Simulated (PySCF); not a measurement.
# B₂H₇PSi: NMR shifts at several levels of theory

How much do the NMR shifts of B₂H₇PSi (`BP(B)[SiH3]`) depend on the level of theory, and what does each level cost?

Programs: PySCF 2.14.0, with density-fitted response routines of our own. Each step states its level of theory. These are calculated values for one molecule in the gas phase, unless marked as measured. Atoms are numbered from 0 throughout.

## Step 1: The molecule as given

11 atoms, charge 0, multiplicity 1; geometry from: GFN2-xTB. The atoms were then displaced at random by about 0.01 Å, so the start is not that level's minimum.

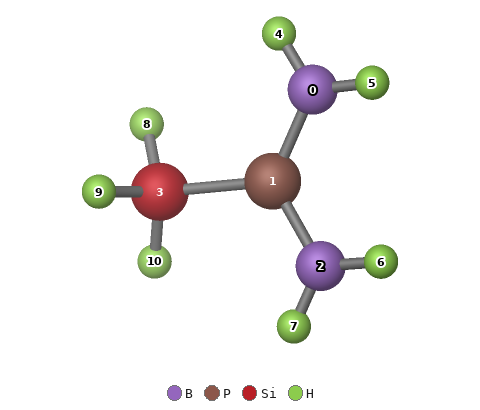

The starting geometry (boron purple, phosphorus brown, silicon red, hydrogen green), atoms numbered.

## Step 2: Relaxing the molecule at PBE0-D3(BJ)/def2-SVP

What the job is given:

```
{"job": {"xc": "PBE0", "basis": "def2-SVP", "d3": "d3bj", "grid": 1, "shake": 0.01, "kind": "geom"}, "charge": 0, "multiplicity": 1}
B     -0.105580     1.970740     0.093750
P      0.253290     0.230100    -0.053300
B      1.950680    -0.350320    -0.031200
Si    -1.361700    -1.244310    -0.064590
H     -1.245270     2.337670     0.108790
H      0.746090     2.774160     0.137870
H      2.849250     0.431290     0.025460
H      2.206760    -1.490790    -0.066060
H     -2.565690    -0.611910    -0.657670
H     -1.715900    -1.660150     1.321540
H     -0.973830    -2.412310    -0.830260
```

On the command line:

```
$ OMP_NUM_THREADS=1 python probes_run.py task.json out
```

The driver reads the jobs from task.json and runs them one after another.

Log:

```text
step   0  E = -684.15978127  max force = 0.019658
step   1  E = -684.16542723  max force = 0.002109
step   2  E = -684.16547875  max force = 0.000676
step   3  E = -684.16548840  max force = 0.000379
optimisation converged
```

Wall time 11 s (1 thread of Arm Neoverse V2, shared host); peak memory 0.41 GiB.

The steps of the relaxation:

| step | energy from step 0 (eV) | largest force component (eV/Å) |
| --- | --- | --- |
| 0 | 0.0000 | 1.0109 |
| 1 | -0.1536 | 0.1084 |
| 2 | -0.1550 | 0.0348 |
| 3 | -0.1553 | 0.0195 |

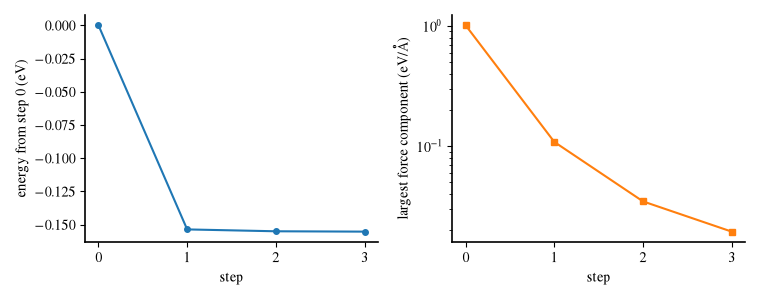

Energy and force, step by step.

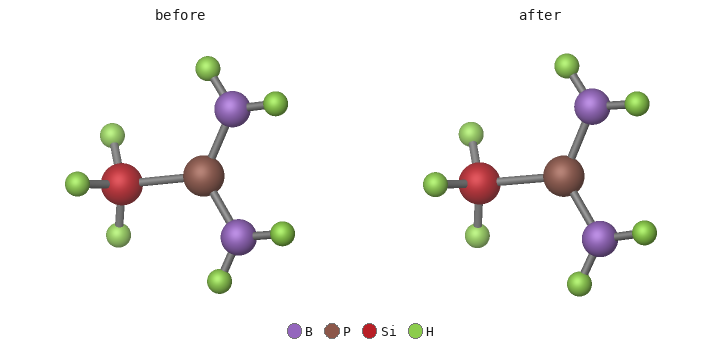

Before and after, at one scale.

Close pairs (by a distance rule), those that changed most:

| bond | before (Å) | after (Å) | change (Å) |
| --- | --- | --- | --- |
| B0–P1 | 1.783 | 1.840 | +0.057 |
| P1–Si3 | 2.187 | 2.238 | +0.051 |
| P1–B2 | 1.794 | 1.840 | +0.046 |
| Si3–H10 | 1.449 | 1.491 | +0.042 |
| B2–H7 | 1.169 | 1.205 | +0.036 |
| B0–H5 | 1.172 | 1.205 | +0.033 |
| B2–H6 | 1.192 | 1.205 | +0.013 |
| B0–H4 | 1.197 | 1.206 | +0.008 |

The next job starts from the end point, and lists it.

| at the end point | value |
| --- | --- |
| rotational constants (GHz, main isotopes) | 6.187, 3.003, 2.072 |
| dipole moment (D) | 1.09 |

## Step 3: Shielding tensors: PBE0/6-31G*

What the job is given:

```
{"job": {"kind": "nmr", "xc": "PBE0", "basis": "6-31G*", "pop": true}, "charge": 0, "multiplicity": 1}
B      0.008778     2.017330     0.201551
P      0.412193     0.227637     0.055820
B      2.155310    -0.361905     0.073069
Si    -1.259281    -1.260546     0.067393
H     -1.141428     2.376335     0.246162
H      0.928714     2.794845     0.237167
H      3.021081     0.475870     0.109878
H      2.397662    -1.541746     0.035468
H     -2.453550    -0.606701    -0.540832
H     -1.582007    -1.695769     1.458345
H     -0.843115    -2.444449    -0.737714
```

With the program's defaults for keys left out, this is: GIAO PBE0/6-31G* NMR shielding, non-relativistic, gas phase.

Log:

```text
coarse grid: 9760 points
cycle   1  E = -684.3852393582  dE = -7.797e-02  |g| = 1.661e-01  |ddm| = 2.762e+00
cycle   2  E = -684.3891468730  dE = -3.908e-03  |g| = 1.429e-01  |ddm| = 4.794e-01
cycle   3  E = -684.3972705161  dE = -8.124e-03  |g| = 1.954e-02  |ddm| = 2.482e-01
cycle   4  E = -684.3974008908  dE = -1.304e-04  |g| = 7.839e-03  |ddm| = 3.544e-02
cycle   5  E = -684.3974236738  dE = -2.278e-05  |g| = 1.394e-03  |ddm| = 1.353e-02
cycle   6  E = -684.3974244169  dE = -7.431e-07  |g| = 3.063e-04  |ddm| = 2.237e-03
final grid: 83872 points
cycle   7  E = -684.3547856335  dE = -1.251e-05  |g| = 3.864e-03  |ddm| = 1.837e-02
cycle   8  E = -684.3547850761  dE =  5.574e-07  |g| = 4.148e-03  |ddm| = 9.507e-03
cycle   9  E = -684.3547911527  dE = -6.077e-06  |g| = 3.438e-04  |ddm| = 5.309e-03
cycle  10  E = -684.3547912007  dE = -4.799e-08  |g| = 5.399e-05  |ddm| = 6.252e-04
cycle  11  E = -684.3547912018  dE = -1.056e-09  |g| = 1.599e-05  |ddm| = 1.038e-04
cycle  12  E = -684.3547912019  dE = -9.038e-11  |g| = 5.919e-06  |ddm| = 3.099e-05
converged SCF energy = -684.3547912019

GIAO shielding tensors (ppm)
atom      isotropic    diamagn.    paramagn.     s11        s22        s33       span
  0 B       43.884     198.773    -154.889    -25.724     17.989    139.386    165.109
  1 P      383.007     972.260    -589.253    152.061    468.725    528.235    376.174
  2 B       44.041     198.771    -154.730    -25.621     17.898    139.847    165.467
  3 Si     464.065     882.737    -418.672    443.920    462.684    485.592     41.671
  4 H       24.085      30.156      -6.071     17.601     26.573     28.082     10.481
  5 H       23.979      29.863      -5.884     17.887     26.665     27.385      9.498
  6 H       23.964      29.794      -5.830     17.849     26.630     27.414      9.566
  7 H       24.077      29.947      -5.871     17.612     26.558     28.059     10.447
  8 H       27.313      29.396      -2.083     24.091     25.746     32.103      8.012
  9 H       27.217      28.991      -1.774     24.025     25.363     32.264      8.239
 10 H       27.307      29.262      -1.956     24.100     25.701     32.118      8.018
```

Run time: 4.6 s. Hardware: 1 thread of Arm Neoverse V2, shared host; peak memory 0.44 GiB.

The references, computed at this level on geometries of the same kind, shield at (ppm): 1H TMS 31.96, 29Si TMS 418.1, 31P H3PO4 376.2, 11B BF3·OEt2 112.3. Their shielding less the atom's gives the shift. The references are single molecules in the gas phase, so shifts against H2O, NH3, PH3, H3PO4 or CFCl3 are not on the usual liquid scales and can be off by tens of ppm. Atoms listed in one row are averaged.

| atoms | environment | σ (ppm) | δ (ppm) |
| --- | --- | --- | --- |
| H4, H5, H6, H7 | hydrogen on a boron bonded to P | 24.03 | 7.94 |
| H8, H9, H10 | hydrogen on a silicon bonded to P | 27.28 | 4.68 |
| B0, B2 | boron bonded to P, 2 H | 44.0 | 68.3 |
| P1 | phosphorus bonded to 2 B, Si | 383.0 | -6.8 |
| Si3 | silicon bonded to P, 3 H | 464.1 | -46.0 |

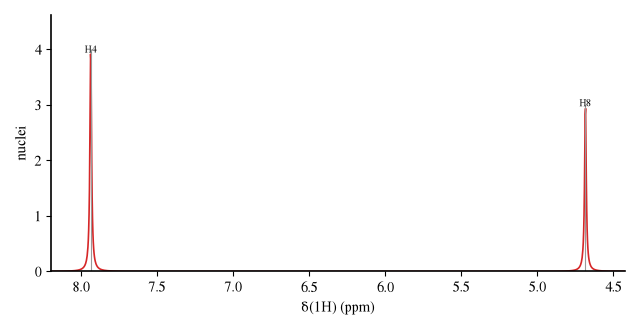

1H lines at the computed shifts, without couplings. Lines are broadened to a width of 0.01 ppm (Lorentzian).

Charges from the same density, by scheme (e):

| atoms | Mulliken | IAO | Hirshfeld | ESP fit |
| --- | --- | --- | --- | --- |
| B0, B2 | -0.06 | -0.22 | 0.06 | 0.06 |
| P1 | -0.16 | 0.16 | -0.03 | -0.15 |
| Si3 | 0.29 | 0.41 | 0.26 | 0.24 |

ESP fit charges:

| atom | value (e) |
| --- | --- |
| B0 | 0.07 |
| P1 | -0.15 |
| B2 | 0.06 |
| Si3 | 0.24 |
| H4 | -0.03 |
| H5 | -0.03 |
| H6 | -0.03 |
| H7 | -0.02 |
| H8 | -0.04 |
| H9 | -0.04 |
| H10 | -0.04 |

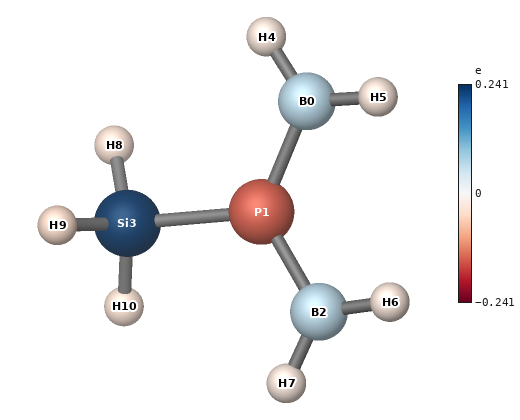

ESP fit charges, as colours on the atoms.

Mayer bond orders: B0–P1 1.27, P1–B2 1.27, P1–Si3 0.88.

## Step 4: NMR shieldings: PBE0/6-311+G(2d,p)

The job, as its differences from that of step 3:

```diff
@@ -1,2 +1,2 @@
-{"job": {"kind": "nmr", "xc": "PBE0", "basis": "6-31G*", "pop": true}, "charge": 0, "multiplicity": 1}
+{"job": {"kind": "nmr", "xc": "PBE0", "basis": "6-311+G(2d,p)", "pop": true}, "charge": 0, "multiplicity": 1}
 B      0.008778     2.017330     0.201551
```

Method: GIAO PBE0/6-311+G(2d,p) NMR shielding, non-relativistic, gas phase.

Log:

```text
coarse grid: 9760 points
cycle   1  E = -684.4110759803  dE = -9.079e-02  |g| = 2.347e-01  |ddm| = 2.620e+00
cycle   2  E = -684.4142550042  dE = -3.179e-03  |g| = 1.751e-01  |ddm| = 4.068e-01
cycle   3  E = -684.4234099799  dE = -9.155e-03  |g| = 4.658e-02  |ddm| = 2.343e-01
cycle   4  E = -684.4241666605  dE = -7.567e-04  |g| = 9.230e-03  |ddm| = 5.622e-02
cycle   5  E = -684.4241917676  dE = -2.511e-05  |g| = 3.992e-03  |ddm| = 1.413e-02
cycle   6  E = -684.4241961332  dE = -4.366e-06  |g| = 5.197e-04  |ddm| = 4.502e-03
final grid: 83872 points
cycle   7  E = -684.4246552539  dE = -2.727e-05  |g| = 4.671e-03  |ddm| = 3.663e-02
cycle   8  E = -684.4246540049  dE =  1.249e-06  |g| = 4.915e-03  |ddm| = 8.516e-03
cycle   9  E = -684.4246608691  dE = -6.864e-06  |g| = 5.348e-04  |ddm| = 5.129e-03
cycle  10  E = -684.4246609749  dE = -1.058e-07  |g| = 9.583e-05  |ddm| = 7.368e-04
cycle  11  E = -684.4246609778  dE = -2.934e-09  |g| = 2.543e-05  |ddm| = 1.321e-04
cycle  12  E = -684.4246609779  dE = -1.393e-10  |g| = 1.205e-05  |ddm| = 3.432e-05
converged SCF energy = -684.4246609779

GIAO shielding tensors (ppm)
atom      isotropic    diamagn.    paramagn.     s11        s22        s33       span
  0 B       30.908     201.212    -170.305    -43.520      1.988    134.255    177.775
  1 P      310.421     971.660    -661.239     66.381    396.353    468.529    402.147
  2 B       31.048     201.221    -170.173    -43.488      1.864    134.768    178.256
  3 Si     421.330     880.511    -459.181    401.711    412.817    449.461     47.749
  4 H       23.698      31.219      -7.521     16.856     26.268     27.969     11.112
  5 H       23.631      30.801      -7.170     17.126     26.384     27.384     10.259
  6 H       23.618      30.726      -7.108     17.074     26.369     27.412     10.337
  7 H       23.696      31.017      -7.321     16.857     26.278     27.954     11.098
  8 H       26.704      29.382      -2.678     23.629     25.130     31.353      7.724
  9 H       26.650      28.976      -2.326     23.628     24.712     31.611      7.982
 10 H       26.698      29.215      -2.517     23.638     25.074     31.381      7.743
```

It took 10 s on 1 thread of Arm Neoverse V2, shared host; peak memory 0.82 GiB.

In short: δ B0 71.4, P1 -13.4, Si3 -76.9, H4 7.85, H8 4.83 ppm (means over like atoms).

## Step 5: Shielding tensors: PBE0/def2-SVP

The job, as its differences from that of step 4:

```diff
@@ -1,2 +1,2 @@
-{"job": {"kind": "nmr", "xc": "PBE0", "basis": "6-311+G(2d,p)", "pop": true}, "charge": 0, "multiplicity": 1}
+{"job": {"kind": "nmr", "xc": "PBE0", "basis": "def2-SVP", "pop": true}, "charge": 0, "multiplicity": 1}
 B      0.008778     2.017330     0.201551
```

With the program's defaults for keys left out, this is: GIAO PBE0/def2-SVP NMR shielding, non-relativistic, gas phase.

Log:

```text
coarse grid: 9760 points
cycle   1  E = -684.0627779678  dE = -9.592e-02  |g| = 1.653e-01  |ddm| = 3.044e+00
cycle   2  E = -684.0663835286  dE = -3.606e-03  |g| = 1.406e-01  |ddm| = 4.591e-01
cycle   3  E = -684.0741848253  dE = -7.801e-03  |g| = 2.460e-02  |ddm| = 2.289e-01
cycle   4  E = -684.0744012086  dE = -2.164e-04  |g| = 8.293e-03  |ddm| = 3.973e-02
cycle   5  E = -684.0744248225  dE = -2.361e-05  |g| = 1.462e-03  |ddm| = 1.383e-02
cycle   6  E = -684.0744256454  dE = -8.229e-07  |g| = 3.012e-04  |ddm| = 2.593e-03
final grid: 83872 points
cycle   7  E = -684.1571141536  dE = -1.839e-05  |g| = 3.357e-03  |ddm| = 2.312e-02
cycle   8  E = -684.1571139805  dE =  1.732e-07  |g| = 3.481e-03  |ddm| = 8.306e-03
cycle   9  E = -684.1571181966  dE = -4.216e-06  |g| = 3.625e-04  |ddm| = 4.618e-03
cycle  10  E = -684.1571182509  dE = -5.433e-08  |g| = 5.319e-05  |ddm| = 6.206e-04
cycle  11  E = -684.1571182520  dE = -1.073e-09  |g| = 1.448e-05  |ddm| = 1.107e-04
cycle  12  E = -684.1571182521  dE = -6.401e-11  |g| = 7.599e-06  |ddm| = 2.634e-05
converged SCF energy = -684.1571182521

GIAO shielding tensors (ppm)
atom      isotropic    diamagn.    paramagn.     s11        s22        s33       span
  0 B       40.429     197.617    -157.188    -32.265     12.596    140.957    173.222
  1 P      402.487     971.516    -569.029    183.593    482.035    541.832    358.239
  2 B       40.582     197.485    -156.903    -32.205     12.523    141.428    173.633
  3 Si     483.185     880.460    -397.275    461.516    472.089    515.951     54.435
  4 H       23.507      30.071      -6.565     16.598     26.167     27.755     11.157
  5 H       23.408      29.697      -6.289     16.909     26.154     27.161     10.252
  6 H       23.391      29.583      -6.192     16.862     26.123     27.189     10.327
  7 H       23.498      29.864      -6.365     16.608     26.153     27.734     11.126
  8 H       26.800      29.344      -2.543     23.554     25.173     31.674      8.120
  9 H       26.733      28.937      -2.203     23.591     24.828     31.781      8.190
 10 H       26.790      29.223      -2.433     23.560     25.123     31.688      8.128
```

It took 5.1 s on 1 thread of Arm Neoverse V2, shared host; peak memory 0.5 GiB.

In short: δ B0 70.2, P1 -16.6, Si3 -76.0, H4 7.89, H8 4.57 ppm (means over like atoms).

## Step 6: Nuclear shieldings: PBE0/def2-TZVP

The job, as its differences from that of step 5:

```diff
@@ -1,2 +1,2 @@
-{"job": {"kind": "nmr", "xc": "PBE0", "basis": "def2-SVP", "pop": true}, "charge": 0, "multiplicity": 1}
+{"job": {"kind": "nmr", "xc": "PBE0", "basis": "def2-TZVP", "pop": true}, "charge": 0, "multiplicity": 1}
 B      0.008778     2.017330     0.201551
```

Level: GIAO PBE0/def2-TZVP NMR shielding, non-relativistic, gas phase.

Log:

```text
coarse grid: 9760 points
cycle   1  E = -684.4186525541  dE = -8.129e-02  |g| = 2.106e-01  |ddm| = 2.304e+00
cycle   2  E = -684.4217817648  dE = -3.129e-03  |g| = 1.749e-01  |ddm| = 3.387e-01
cycle   3  E = -684.4317757823  dE = -9.994e-03  |g| = 3.806e-02  |ddm| = 1.825e-01
cycle   4  E = -684.4322721534  dE = -4.964e-04  |g| = 9.510e-03  |ddm| = 3.623e-02
cycle   5  E = -684.4323008749  dE = -2.872e-05  |g| = 3.549e-03  |ddm| = 1.177e-02
cycle   6  E = -684.4323043670  dE = -3.492e-06  |g| = 5.835e-04  |ddm| = 3.507e-03
final grid: 83872 points
cycle   7  E = -684.4297785144  dE = -2.592e-05  |g| = 4.672e-03  |ddm| = 2.915e-02
cycle   8  E = -684.4297774268  dE =  1.088e-06  |g| = 4.755e-03  |ddm| = 7.298e-03
cycle   9  E = -684.4297838377  dE = -6.411e-06  |g| = 5.768e-04  |ddm| = 4.317e-03
cycle  10  E = -684.4297839646  dE = -1.269e-07  |g| = 9.246e-05  |ddm| = 5.889e-04
cycle  11  E = -684.4297839672  dE = -2.675e-09  |g| = 2.897e-05  |ddm| = 9.972e-05
cycle  12  E = -684.4297839674  dE = -1.928e-10  |g| = 1.335e-05  |ddm| = 2.925e-05
converged SCF energy = -684.4297839674

GIAO shielding tensors (ppm)
atom      isotropic    diamagn.    paramagn.     s11        s22        s33       span
  0 B       29.383     196.560    -167.177    -47.361      0.235    135.275    182.636
  1 P      298.222     966.218    -667.996     51.400    387.783    455.482    404.081
  2 B       29.544     196.425    -166.880    -47.301      0.118    135.816    183.116
  3 Si     409.705     879.900    -470.195    389.498    401.246    438.372     48.874
  4 H       23.637      29.836      -6.199     16.615     26.328     27.970     11.355
  5 H       23.559      29.405      -5.846     16.906     26.381     27.391     10.485
  6 H       23.546      29.292      -5.745     16.855     26.365     27.419     10.564
  7 H       23.638      29.640      -6.003     16.615     26.343     27.955     11.340
  8 H       26.682      29.406      -2.725     23.664     25.068     31.313      7.649
  9 H       26.648      29.031      -2.383     23.713     24.721     31.509      7.795
 10 H       26.678      29.283      -2.605     23.682     25.019     31.334      7.652
```

Wall time 12 s (1 thread of Arm Neoverse V2, shared host); peak memory 0.85 GiB.

This run: δ B0 73.2, P1 -17.3, Si3 -78.1, H4 7.89, H8 4.81 ppm (means over like atoms).

## Step 7: Nuclear shieldings: PBE0/cc-pVDZ

The job, as its differences from that of step 6:

```diff
@@ -1,2 +1,2 @@
-{"job": {"kind": "nmr", "xc": "PBE0", "basis": "def2-TZVP", "pop": true}, "charge": 0, "multiplicity": 1}
+{"job": {"kind": "nmr", "xc": "PBE0", "basis": "cc-pVDZ", "pop": true}, "charge": 0, "multiplicity": 1}
 B      0.008778     2.017330     0.201551
```

Level: GIAO PBE0/cc-pVDZ NMR shielding, non-relativistic, gas phase.

Log:

```text
coarse grid: 9760 points
cycle   1  E = -684.3638530252  dE = -3.883e-02  |g| = 1.619e-01  |ddm| = 5.841e+00
cycle   2  E = -684.3673008959  dE = -3.448e-03  |g| = 1.388e-01  |ddm| = 9.696e-01
cycle   3  E = -684.3750370715  dE = -7.736e-03  |g| = 2.423e-02  |ddm| = 4.148e-01
cycle   4  E = -684.3752495035  dE = -2.124e-04  |g| = 8.250e-03  |ddm| = 6.705e-02
cycle   5  E = -684.3752736089  dE = -2.411e-05  |g| = 1.621e-03  |ddm| = 2.427e-02
cycle   6  E = -684.3752746210  dE = -1.012e-06  |g| = 3.341e-04  |ddm| = 4.472e-03
final grid: 83872 points
cycle   7  E = -684.3924725579  dE = -1.566e-05  |g| = 3.756e-03  |ddm| = 4.755e-02
cycle   8  E = -684.3924724983  dE =  5.958e-08  |g| = 3.838e-03  |ddm| = 1.789e-02
cycle   9  E = -684.3924776322  dE = -5.134e-06  |g| = 4.457e-04  |ddm| = 9.474e-03
cycle  10  E = -684.3924777153  dE = -8.314e-08  |g| = 5.284e-05  |ddm| = 1.298e-03
cycle  11  E = -684.3924777164  dE = -1.060e-09  |g| = 1.307e-05  |ddm| = 1.941e-04
cycle  12  E = -684.3924777164  dE = -5.105e-11  |g| = 7.095e-06  |ddm| = 4.249e-05
converged SCF energy = -684.3924777164

GIAO shielding tensors (ppm)
atom      isotropic    diamagn.    paramagn.     s11        s22        s33       span
  0 B       42.418     199.344    -156.927    -29.734     16.095    140.892    170.626
  1 P      394.830     972.337    -577.507    169.164    472.723    542.603    373.439
  2 B       42.557     199.268    -156.712    -29.702     16.017    141.355    171.057
  3 Si     488.346     882.323    -393.977    470.042    481.961    513.033     42.991
  4 H       23.383      30.307      -6.924     16.551     25.973     27.624     11.073
  5 H       23.299      29.688      -6.390     16.869     26.079     26.947     10.078
  6 H       23.282      29.608      -6.326     16.822     26.054     26.971     10.149
  7 H       23.378      30.096      -6.718     16.560     25.967     27.606     11.045
  8 H       26.766      29.360      -2.594     23.480     25.037     31.780      8.300
  9 H       26.700      28.948      -2.248     23.516     24.640     31.946      8.430
 10 H       26.754      29.230      -2.476     23.484     24.980     31.797      8.313
```

Run time: 5.6 s. Hardware: 1 thread of Arm Neoverse V2, shared host; peak memory 0.53 GiB.

This run: δ B0 71.3, P1 -5.4, Si3 -69.7, H4 7.95, H8 4.55 ppm (means over like atoms).

## Step 8: NMR shieldings: PBE0/cc-pVTZ

The job, as its differences from that of step 7:

```diff
@@ -1,2 +1,2 @@
-{"job": {"kind": "nmr", "xc": "PBE0", "basis": "cc-pVDZ", "pop": true}, "charge": 0, "multiplicity": 1}
+{"job": {"kind": "nmr", "xc": "PBE0", "basis": "cc-pVTZ", "pop": true}, "charge": 0, "multiplicity": 1}
 B      0.008778     2.017330     0.201551
```

Method: GIAO PBE0/cc-pVTZ NMR shielding, non-relativistic, gas phase.

Log:

```text
coarse grid: 9760 points
cycle   1  E = -684.4084790948  dE = -7.544e-02  |g| = 2.040e-01  |ddm| = 6.188e+00
cycle   2  E = -684.4117097695  dE = -3.231e-03  |g| = 1.703e-01  |ddm| = 8.647e-01
cycle   3  E = -684.4216708332  dE = -9.961e-03  |g| = 3.602e-02  |ddm| = 4.026e-01
cycle   4  E = -684.4221329352  dE = -4.621e-04  |g| = 9.682e-03  |ddm| = 7.458e-02
cycle   5  E = -684.4221640179  dE = -3.108e-05  |g| = 2.861e-03  |ddm| = 2.196e-02
cycle   6  E = -684.4221664820  dE = -2.464e-06  |g| = 6.082e-04  |ddm| = 5.575e-03
final grid: 83872 points
cycle   7  E = -684.4353798739  dE = -3.364e-05  |g| = 4.315e-03  |ddm| = 6.433e-02
cycle   8  E = -684.4353788405  dE =  1.033e-06  |g| = 4.523e-03  |ddm| = 1.640e-02
cycle   9  E = -684.4353851235  dE = -6.283e-06  |g| = 4.980e-04  |ddm| = 8.780e-03
cycle  10  E = -684.4353852215  dE = -9.796e-08  |g| = 9.232e-05  |ddm| = 1.122e-03
cycle  11  E = -684.4353852243  dE = -2.805e-09  |g| = 2.630e-05  |ddm| = 2.136e-04
cycle  12  E = -684.4353852244  dE = -1.603e-10  |g| = 1.360e-05  |ddm| = 6.258e-05
converged SCF energy = -684.4353852244

GIAO shielding tensors (ppm)
atom      isotropic    diamagn.    paramagn.     s11        s22        s33       span
  0 B       30.152     197.719    -167.567    -45.597      1.152    134.901    180.498
  1 P      339.850     977.339    -637.489     98.381    423.872    497.297    398.916
  2 B       30.308     197.589    -167.281    -45.552      1.031    135.445    180.996
  3 Si     430.431     885.957    -455.526    408.897    421.318    461.078     52.181
  4 H       23.565      29.941      -6.376     16.515     26.145     28.035     11.520
  5 H       23.476      29.544      -6.068     16.828     26.209     27.390     10.562
  6 H       23.463      29.441      -5.978     16.777     26.192     27.419     10.642
  7 H       23.564      29.752      -6.187     16.515     26.158     28.020     11.505
  8 H       26.694      29.173      -2.479     23.582     25.058     31.443      7.861
  9 H       26.648      28.796      -2.148     23.652     24.673     31.620      7.969
 10 H       26.688      29.033      -2.345     23.599     25.005     31.462      7.863
```

It took 17 s on 1 thread of Arm Neoverse V2, shared host; peak memory 0.96 GiB.

This run: δ B0 72.5, P1 -20.1, Si3 -70.4, H4 7.77, H8 4.61 ppm (means over like atoms).

[end of part 1 of 2]
